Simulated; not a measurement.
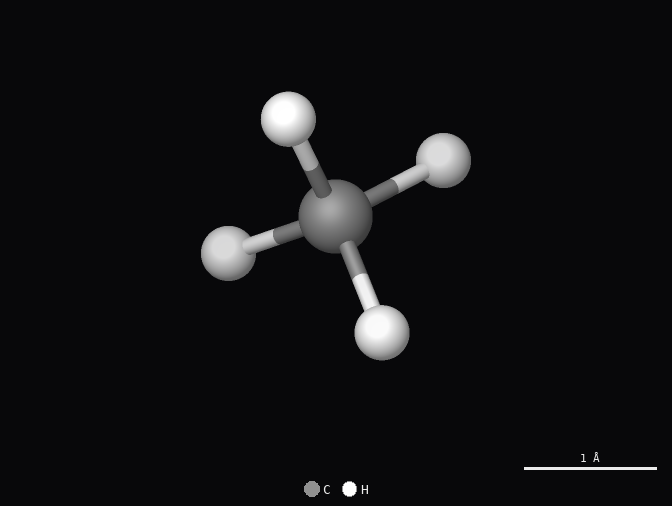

Rendered structure (ball-and-stick style). Every bond is drawn as one stick, whatever its order.

The computed structure is the end point of a PBE0-D4/def2-TZVP optimisation.

Count the atoms of each element.

Answer. CH4, 5 atoms: 1 carbon and 4 hydrogen.

Give the symmetry (Schoenflies symbol).

Answer. Td.

The parts below concern this one geometry. Atoms keep their numbers from picture to picture.

## Shape

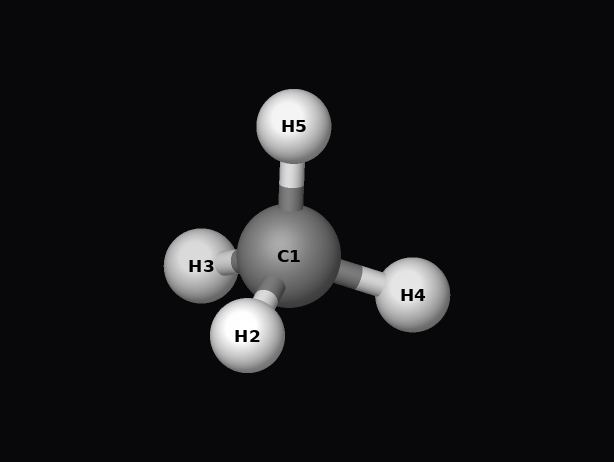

The atoms are numbered.

What are the angles H2–C1–H3?

| angle | degrees |
| --- | --- |
| H2–C1–H3 | 109.5 |

## Vibrations

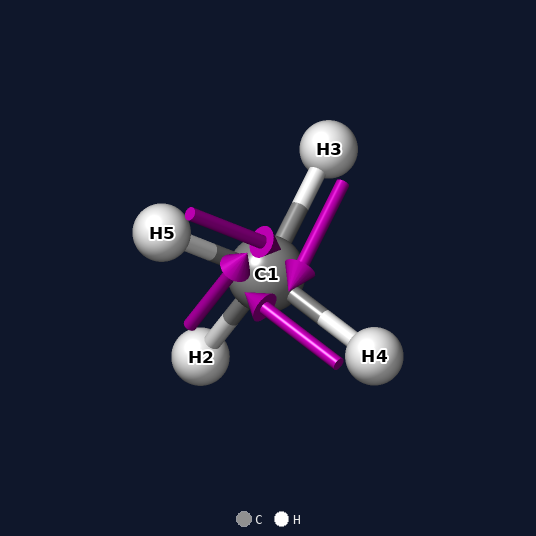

The arrows show one normal mode. Harmonic vibrations computed with RKS PBE0-D4/def2-TZVP at a stationary point of the same level.

What kind of motion is it?

Answer. Mostly in-phase stretching of 4 C–H bonds.

Estimate its harmonic wavenumber.

Answer. 3047 cm⁻¹; it is mode 6 of 9 counted from the lowest.

## Electronic properties

Method: CCSD(T)/CBS estimate, frozen core: CCSD(T) correlation extrapolated from def2-TZVPP and def2-QZVPP.

What is the T1 diagnostic?

Answer. 0.007.

## Charges

The questions are on Mulliken charges. Properties computed with RKS PBE0-D4/def2-TZVP.

Give the Mulliken charges atom by atom.

```tsv
atom	value (e)
C1	−0.53
H2	0.13
H3	0.13
H4	0.13
H5	0.13
```

Mulliken values depend strongly on the basis set and can even reverse the polarity of a bond.

Wall-clock times with 5 atoms in the input, where recorded: PBE0-D4/def2-TZVP relaxation, 0.55 s; PBE0-D4/def2-TZVP vibrational analysis, 1.2 s. They ran on 8 threads of Arm Neoverse V1. Launch command: `dft run in.yaml --threads 8 --pin off --events-out ev --progress --plain --max-ram 19148MiB`. This isn't a like-for-like benchmark. The hosts were shared, and the program was a development build.
